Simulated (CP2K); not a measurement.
**C5H12O (SMILES CCCCCO): PM6-FM**

What is the vertical electron affinity of C5H12O at PM6-FM? 

Program for the calculation: CP2K 2026.2.

3 further runs of the same task are left out: 1 that didn't finish, 2 set aside as unsound or not needed.

### 1 The molecule

C5H12O has 18 atoms, charge 0, and is taken as a singlet. As SMILES, `CCCCCO`. The coordinates come from a GFN2-xTB relaxation. This is one conformer, not always the lowest.

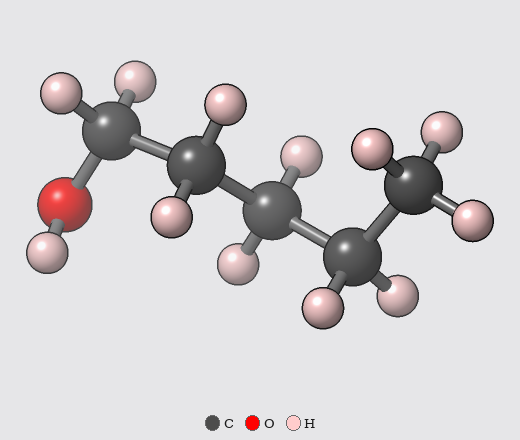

Viewed from a chosen angle; carbon dark grey, oxygen red, hydrogen pink.

### 2 A single-point energy at PM6-FM

molecule.pdb

```
HETATM    1 C    MOL A   1       0.242  -1.655   1.735  1.00  0.00           C
HETATM    2 C    MOL A   1       0.607  -0.188   1.538  1.00  0.00           C
HETATM    3 C    MOL A   1      -0.237   0.500   0.467  1.00  0.00           C
HETATM    4 C    MOL A   1       0.026  -0.025  -0.943  1.00  0.00           C
HETATM    5 C    MOL A   1      -0.708   0.806  -1.997  1.00  0.00           C
HETATM    6 O    MOL A   1      -0.301   2.153  -2.020  1.00  0.00           O
HETATM    7 H    MOL A   1       0.816  -2.081   2.555  1.00  0.00           H
HETATM    8 H    MOL A   1      -0.816  -1.755   1.970  1.00  0.00           H
HETATM    9 H    MOL A   1       0.453  -2.234   0.840  1.00  0.00           H
HETATM   10 H    MOL A   1       0.465   0.340   2.484  1.00  0.00           H
HETATM   11 H    MOL A   1       1.665  -0.110   1.274  1.00  0.00           H
HETATM   12 H    MOL A   1      -0.025   1.572   0.479  1.00  0.00           H
HETATM   13 H    MOL A   1      -1.296   0.373   0.703  1.00  0.00           H
HETATM   14 H    MOL A   1       1.101   0.006  -1.149  1.00  0.00           H
HETATM   15 H    MOL A   1      -0.304  -1.061  -1.033  1.00  0.00           H
HETATM   16 H    MOL A   1      -0.566   0.349  -2.989  1.00  0.00           H
HETATM   17 H    MOL A   1      -1.778   0.830  -1.780  1.00  0.00           H
HETATM   18 H    MOL A   1       0.655   2.182  -2.134  1.00  0.00           H
END
```

molecule.inp

```
&FORCE_EVAL
 METHOD QUICKSTEP
 &DFT
  &QS
   METHOD PM6-FM
   EPS_DEFAULT 1.0E-10
   &SE
    &COULOMB
     CUTOFF [angstrom] 50
     RC_RANGE [angstrom] 0
    &END COULOMB
    &EXCHANGE
     CUTOFF [angstrom] 50
     RC_RANGE [angstrom] 0
    &END EXCHANGE
   &END SE
  &END QS
  &POISSON
   PERIODIC NONE
   POISSON_SOLVER ANALYTIC
  &END POISSON
  &SCF
   SCF_GUESS ATOMIC
   EPS_SCF 1.0E-06
   MAX_SCF 150
   ADDED_MOS 8
   &DIAGONALIZATION
    ALGORITHM STANDARD
   &END DIAGONALIZATION
   &MIXING
    METHOD DIRECT_P_MIXING
    ALPHA 0.4
   &END MIXING
  &END SCF
  &PRINT
   &MOMENTS
    PERIODIC F
    REFERENCE COM
    MAX_MOMENT 1
   &END MOMENTS
   &MO ON
    ENERGIES T
    OCCUPATION_NUMBERS T
    NDIGITS 6
    &EACH
     QS_SCF 0
    &END EACH
    ADD_LAST NUMERIC
   &END MO
   &HIRSHFELD OFF
   &END HIRSHFELD
  &END PRINT
 &END DFT
 &SUBSYS
  &CELL
   ABC 11.4 12.4 13.5
   PERIODIC NONE
  &END CELL
  &TOPOLOGY
   COORD_FILE_NAME molecule.pdb
   COORD_FILE_FORMAT PDB
   CONN_FILE_FORMAT OFF
   &CENTER_COORDINATES
   &END CENTER_COORDINATES
  &END TOPOLOGY
 &END SUBSYS
&END FORCE_EVAL

&GLOBAL
 PROJECT_NAME molecule
 RUN_TYPE ENERGY
 PRINT_LEVEL MEDIUM
&END GLOBAL
```

Started as:

```sh
$ OMP_NUM_THREADS=1 cp2k.psmp -i molecule.inp > molecule.out 2>&1
```

Log:

```text
CP2K| version string:                                       CP2K version 2026.2
 CP2K| Input file name                                              molecule.inp

 GLOBAL| Basis set file name                                           BASIS_SET
 GLOBAL| Potential file name                                           POTENTIAL
 GLOBAL| Coordinate file name                                       molecule.pdb
 GLOBAL| Method name                                                        CP2K
 GLOBAL| Project name                                                   molecule
 GLOBAL| Run type                                                         ENERGY
 GLOBAL| FFT library                                                       FFTW3
 GLOBAL| Diagonalization library                                       ScaLAPACK
 GLOBAL| Global print level                                               MEDIUM
 GLOBAL| Total number of message passing processes                             1
 GLOBAL| Number of threads for this process                                    1
 GLOBAL| CPU model name                                                  UNKNOWN

 CELL| Volume [angstrom^3]:                                          1908.360000
 CELL| Vector a [angstrom]:      11.400     0.000     0.000   |a| =    11.400000
 CELL| Vector b [angstrom]:       0.000    12.400     0.000   |b| =    12.400000
 CELL| Vector c [angstrom]:       0.000     0.000    13.500   |c| =    13.500000
 CELL| Angle (b,c), alpha [degree]:                                    90.000000
 CELL| Angle (a,c), beta  [degree]:                                    90.000000
 CELL| Angle (a,b), gamma [degree]:                                    90.000000
 CELL| Numerically orthorhombic:                                             YES
 CELL| Periodicity                                                          NONE

                                   2008 - 2015

 SEMIEMPIRICAL|                             Coulomb Integral cutoff/taper values
 SEMIEMPIRICAL| Cutoff [a.u.]                                             94.486
 SEMIEMPIRICAL| Taper  [a.u.]                                             94.486
 SEMIEMPIRICAL| Range  [a.u.]                                              0.000

 SEMIEMPIRICAL|                            Exchange Integral cutoff/taper values
 SEMIEMPIRICAL| Cutoff [a.u.]                                             94.486
 SEMIEMPIRICAL| Taper  [a.u.]                                             94.486
 SEMIEMPIRICAL| Range  [a.u.]                                              0.000

 ATOMIC KIND INFORMATION

  1. Atomic kind: C                                     Number of atoms:       5

     Orbital Basis Set                                             Carbon_STO-6G

       Number of orbital shell sets:                                           2
       Number of orbital shells:                                               2
       Number of primitive Cartesian functions:                               12
       Number of Cartesian basis functions:                                    4
       Number of spherical basis functions:                                    4
       Norm type:                                                              2

     AE Potential information for                                         Carbon
       Gaussian exponent of the core charge distribution:               3.373250
       Electronic configuration (s p d ...):                       2   2   0   0

  2. Atomic kind: O                                     Number of atoms:       1

     Orbital Basis Set                                             Oxygen_STO-6G

       Number of orbital shell sets:                                           2
       Number of orbital shells:                                               2
       Number of primitive Cartesian functions:                               12
       Number of Cartesian basis functions:                                    4
       Number of spherical basis functions:                                    4
       Norm type:                                                              2

     AE Potential information for                                         Oxygen
       Gaussian exponent of the core charge distribution:               3.753049
       Electronic configuration (s p d ...):                       2   4   0   0

  3. Atomic kind: H                                     Number of atoms:      12

     Orbital Basis Set                                           Hydrogen_STO-6G

       Number of orbital shell sets:                                           1
       Number of orbital shells:                                               1
       Number of primitive Cartesian functions:                                6
       Number of Cartesian basis functions:                                    1
       Number of spherical basis functions:                                    1
       Norm type:                                                              2

     AE Potential information for                                       Hydrogen
       Gaussian exponent of the core charge distribution:              12.500000
       Electronic configuration (s p d ...):                       1   0   0   0

 MOLECULE KIND INFORMATION

 All atoms are their own molecule, skipping detailed information

 TOTAL NUMBERS AND MAXIMUM NUMBERS

  Total number of            - Atomic kinds:                                   3
                             - Atoms:                                         18
                             - Shell sets:                                    24
                             - Shells:                                        24
                             - Primitive Cartesian functions:                144
                             - Cartesian basis functions:                     36
                             - Spherical basis functions:                     36

  Maximum angular momentum of the orbital basis functions:                     1

 MODULE QUICKSTEP: ATOMIC COORDINATES IN ANGSTROM

   Atom Kind Element         X             Y             Z       Z(eff)     Mass
      1    1 C     6      5.998500      4.571000      8.702000   4.0000  12.0107
      2    1 C     6      6.363500      6.038000      8.505000   4.0000  12.0107
      3    1 C     6      5.519500      6.726000      7.434000   4.0000  12.0107
      4    1 C     6      5.782500      6.201000      6.024000   4.0000  12.0107
      5    1 C     6      5.048500      7.032000      4.970000   4.0000  12.0107
      6    2 O     8      5.455500      8.379000      4.947000   6.0000  15.9994
      7    3 H     1      6.572500      4.145000      9.522000   1.0000   1.0079
      8    3 H     1      4.940500      4.471000      8.937000   1.0000   1.0079
      9    3 H     1      6.209500      3.992000      7.807000   1.0000   1.0079
     10    3 H     1      6.221500      6.566000      9.451000   1.0000   1.0079
     11    3 H     1      7.421500      6.116000      8.241000   1.0000   1.0079
     12    3 H     1      5.731500      7.798000      7.446000   1.0000   1.0079
     13    3 H     1      4.460500      6.599000      7.670000   1.0000   1.0079
     14    3 H     1      6.857500      6.232000      5.818000   1.0000   1.0079
     15    3 H     1      5.452500      5.165000      5.934000   1.0000   1.0079
     16    3 H     1      5.190500      6.575000      3.978000   1.0000   1.0079
     17    3 H     1      3.978500      7.056000      5.187000   1.0000   1.0079
     18    3 H     1      6.411500      8.408000      4.833000   1.0000   1.0079

 SCF PARAMETERS         Density guess:                                    ATOMIC
                        --------------------------------------------------------
                        max_scf:                                             150
                        max_scf_history:                                       0
                        max_diis:                                              4
                        --------------------------------------------------------
                        eps_scf:                                        1.00E-06
                        eps_scf_history:                                0.00E+00
                        eps_diis:                                       1.00E-01
                        eps_eigval:                                     1.00E-05
                        --------------------------------------------------------
                        level_shift [a.u.]:                             0.000000
                        added MOs                                         8    0
                        --------------------------------------------------------
                        Mixing method:                           DIRECT_P_MIXING
                        --------------------------------------------------------
                        No outer SCF

 PW_GRID| Information for grid number                                          1
 PW_GRID| Cutoff [a.u.]                                                      1.0
 PW_GRID| spherical cutoff:                                                   NO
 PW_GRID|   Bounds   1             -4       4                Points:           9
 PW_GRID|   Bounds   2             -6       5                Points:          12
 PW_GRID|   Bounds   3             -6       5                Points:          12
 PW_GRID| Volume element (a.u.^3)   9.937         Volume (a.u.^3)     12878.2518
 PW_GRID| Grid span                                                    FULLSPACE

 POISSON| Solver                                                        ANALYTIC
 POISSON| Periodicity                                                       NONE

 Extrapolation method: initial_guess

 Number of electrons:                                                         38
 Number of occupied orbitals:                                                 19
 Number of molecular orbitals:                                                27

 Number of orbital functions:                                                 36
 Number of independent orbital functions:                                     36

 SCF WAVEFUNCTION OPTIMIZATION

  Step     Update method      Time    Convergence         Total energy    Change
  ------------------------------------------------------------------------------
     1 P_Mix/Diag. 0.40E+00    0.0     0.82468838       -26.1781177648 -2.62E+01
     2 P_Mix/Diag. 0.40E+00    0.0     0.51501019       -29.8394793006 -3.66E+00
     3 P_Mix/Diag. 0.40E+00    0.0     0.31971610       -32.5604975165 -2.72E+00
     4 P_Mix/Diag. 0.40E+00    0.0     0.19824183       -34.3844116476 -1.82E+00
     5 P_Mix/Diag. 0.40E+00    0.0     0.12304490       -35.5485944174 -1.16E+00
     6 P_Mix/Diag. 0.40E+00    0.0     0.07655093       -36.2726694526 -7.24E-01
     7 DIIS/Diag.  0.53E-02    0.0     0.05224516       -36.7165211383 -4.44E-01
     8 DIIS/Diag.  0.36E-03    0.0     0.00138243       -37.3963746916 -6.80E-01
     9 DIIS/Diag.  0.14E-02    0.0     0.00245753       -37.3963667384  7.95E-06
    10 DIIS/Diag.  0.33E-02    0.0     0.00353025       -37.3963326449  3.41E-05
    11 DIIS/Diag.  0.58E-03    0.0     0.00068332       -37.3963757319 -4.31E-05
    12 DIIS/Diag.  0.59E-04    0.0     0.00012306       -37.3963768602 -1.13E-06
    13 DIIS/Diag.  0.29E-04    0.0     0.00009171       -37.3963769001 -3.99E-08
    14 DIIS/Diag.  0.16E-04    0.0     0.00009021       -37.3963769173 -1.73E-08
    15 DIIS/Diag.  0.35E-05    0.0     0.00002095       -37.3963769253 -7.99E-09
    16 DIIS/Diag.  0.97E-06    0.0     0.00000132       -37.3963769258 -4.22E-10
    17 DIIS/Diag.  0.32E-06    0.0     0.00000051       -37.3963769258 -5.77E-12

  *** SCF run converged in    17 steps ***

  Core-core repulsion energy [eV]:                           3572.36350847483345
  Core Hamiltonian energy [eV]:                             -1666.26951722583271
  Two-electron integral energy [eV]:                        -5847.40231724075602
  Electronic energy [eV]:                                   -4589.97067584621072

  Total energy [eV]:                                        -1017.60716737137750

  Atomic reference energy [eV]:                              1019.37675497232613
  Heat of formation [kcal/mol]:                                40.80766274759549

 MO| EIGENVALUES AND OCCUPATION NUMBERS
 MO|
 MO|  Index      Eigenvalue [a.u.]        Eigenvalue [eV]             Occupation
 MO|      1              -1.139757             -31.014377               2.000000
 MO|      2              -1.001522             -27.252792               2.000000
 MO|      3              -0.944463             -25.700150               2.000000
 MO|      4              -0.854969             -23.264895               2.000000
 MO|      5              -0.785901             -21.385454               2.000000
 MO|      6              -0.707680             -19.256960               2.000000
 MO|      7              -0.640629             -17.432407               2.000000
 MO|      8              -0.596408             -16.229081               2.000000
 MO|      9              -0.576611             -15.690389               2.000000
 MO|     10              -0.536129             -14.588819               2.000000
 MO|     11              -0.515399             -14.024711               2.000000
 MO|     12              -0.491078             -13.362912               2.000000
 MO|     13              -0.464597             -12.642329               2.000000
 MO|     14              -0.443394             -12.065361               2.000000
 MO|     15              -0.421115             -11.459124               2.000000
 MO|     16              -0.409837             -11.152225               2.000000
 MO|     17              -0.395030             -10.749305               2.000000
 MO|     18              -0.393320             -10.702771               2.000000
 MO|     19              -0.369588             -10.056991               2.000000
 MO|     20               0.147669               4.018285               0.000000
 MO|     21               0.162999               4.435435               0.000000
 MO|     22               0.181476               4.938216               0.000000
 MO|     23               0.186000               5.061313               0.000000
 MO|     24               0.198328               5.396783               0.000000
 MO|     25               0.222541               6.055654               0.000000
 MO|     26               0.237441               6.461104               0.000000
 MO|     27               0.243952               6.638283               0.000000
 MO| Sum:                                                              38.000000
 MO| E(Fermi):           -0.369588 a.u.        -10.056991 eV
 MO| Band gap:            0.517257 a.u.         14.075276 eV

 POPULATION ANALYSIS

  # Atom   Element   Kind        Atomic population                    Net charge
       1      C         1                 4.764634                     -0.764634
       2      C         1                 4.374513                     -0.374513
       3      C         1                 4.424330                     -0.424330
       4      C         1                 4.478486                     -0.478486
       5      C         1                 4.278228                     -0.278228
       6      O         2                 6.454483                     -0.454483
       7      H         3                 0.761958                      0.238042
       8      H         3                 0.755495                      0.244505
       9      H         3                 0.757350                      0.242650
      10      H         3                 0.791794                      0.208206
      11      H         3                 0.790438                      0.209562
      12      H         3                 0.771392                      0.228608
      13      H         3                 0.780689                      0.219311
      14      H         3                 0.777793                      0.222207
      15      H         3                 0.776178                      0.223822
      16      H         3                 0.794774                      0.205226
      17      H         3                 0.751324                      0.248676
      18      H         3                 0.716141                      0.283859
 # Total charge                          38.000000                     -0.000000

 SE_DIPOLE| Dipole type                                             non-periodic
 SE_DIPOLE| Moment [a.u.]          -0.32221100       0.65730071       0.00117667
 SE_DIPOLE| Moment [Debye]         -0.81897860       1.67069160       0.00299080
 SE_DIPOLE| Derivative [a.u.]       0.00000000       0.00000000       0.00000000

 ENERGY| Total FORCE_EVAL ( QS ) energy [hartree]            -37.396376925762112

 MEMORY| Estimated peak process memory [MiB]                                 138

 -------------------------------------------------------------------------------
 ----                             MULTIGRID INFO                            ----
 -------------------------------------------------------------------------------
 total grid count     :           930              cutoff [a.u.]            1.00

 -------------------------------------------------------------------------------
 -                                                                             -
 -                                T I M I N G                                  -
 -                                                                             -
 -------------------------------------------------------------------------------
 SUBROUTINE                       CALLS  ASD         SELF TIME        TOTAL TIME
                                MAXIMUM       AVERAGE  MAXIMUM  AVERAGE  MAXIMUM
 CP2K                                 1  1.0    0.004    0.004    0.065    0.065
 qs_energies                          1  2.0    0.000    0.000    0.053    0.053
 scf_env_do_scf                       1  3.0    0.000    0.000    0.050    0.050
 scf_env_do_scf_inner_loop           17  4.0    0.001    0.001    0.050    0.050
 qs_scf_new_mos                      17  5.0    0.000    0.000    0.033    0.033
 calculate_dm_sparse                 17  6.0    0.000    0.000    0.018    0.018
 cp_dbcsr_plus_fm_fm_t               17  7.0    0.000    0.000    0.018    0.018
 dbcsr_multiply_generic              17  8.0    0.001    0.001    0.014    0.014
 qs_ks_update_qs_env                 17  5.0    0.000    0.000    0.013    0.013
 rebuild_ks_matrix                   17  6.0    0.000    0.000    0.012    0.012
 build_se_fock_matrix                17  7.0    0.000    0.000    0.012    0.012
 build_fock_matrix_coulomb           17  8.0    0.004    0.004    0.008    0.008
 make_m2s                            34  9.0    0.000    0.000    0.006    0.006
 eigensolver_simple                  17  6.0    0.001    0.001    0.005    0.005
 dbcsr_complete_redistribute         51  8.3    0.003    0.003    0.005    0.005
 -------------------------------------------------------------------------------

 -------------------------------------------------------------------------------
```

Run time: 0.46 s. Hardware: 1 thread of Arm Neoverse N1, shared host; peak memory 0.13 GiB.

(Part 1 of 2 ends here.)
